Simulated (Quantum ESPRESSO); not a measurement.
# Infrared lines of ZnH₂

ZnH₂ in the trigonal space group P3̄m1; a = 2.739 Å and c = 4.262 Å. Zone-centre modes computed with PBEsol in Quantum ESPRESSO (a plane-wave cutoff of 612 eV and 9 × 9 × 6 k-points), at the computed lattice constants. Each line is drawn with a width of 6 cm⁻¹, chosen for the plot; the lines are those of transverse modes, and the longitudinal ones of polar modes lie higher.

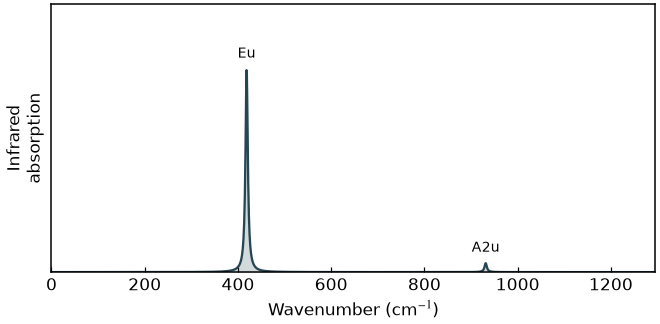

The primitive cell has three atoms, so there are 6 optical modes at the zone centre; they fall on four frequencies. In the infrared spectrum the Eu mode at 418.6 cm⁻¹ stands out.

| frequency (cm⁻¹) | modes | symmetry | infrared (strongest = 100) |
| --- | --- | --- | --- |
| 418.6 | 2 | Eu | 100 |
| 931.4 | 1 | A2u | 4.4 |
| 988.9 | 2 | Eg | 0 |
| 1138.8 | 1 | A1g | 0 |

The structure was drawn up for calculations; no measured crystal of this kind stands behind it.

Measured cost of this study's runs, whether or not they are used above (PBEsol, ZnH2, 3 atoms, k-mesh 9×9×6, cutoff 45 Ry), on shared hosts:

| program | run | hardware | wall time |
| --- | --- | --- | --- |
| Quantum ESPRESSO's pw.x | SCF | 4 MPI ranks of Intel Xeon Platinum 8375C at 2.90GHz (Ice Lake) | 5.7 s |
| Quantum ESPRESSO's ph.x | phonons by linear response | 4 MPI ranks of Intel Xeon Platinum 8375C at 2.90GHz (Ice Lake) | 77 s |
| Quantum ESPRESSO's dynmat.x | zone-centre modes, IR and Raman | 1 thread of Intel Xeon Platinum 8375C at 2.90GHz (Ice Lake) | 0.66 s |

Each time is that of one step. Some steps read the files of earlier runs, which need not all be listed here.

[This study's Quantum ESPRESSO runs used version 7.5.]
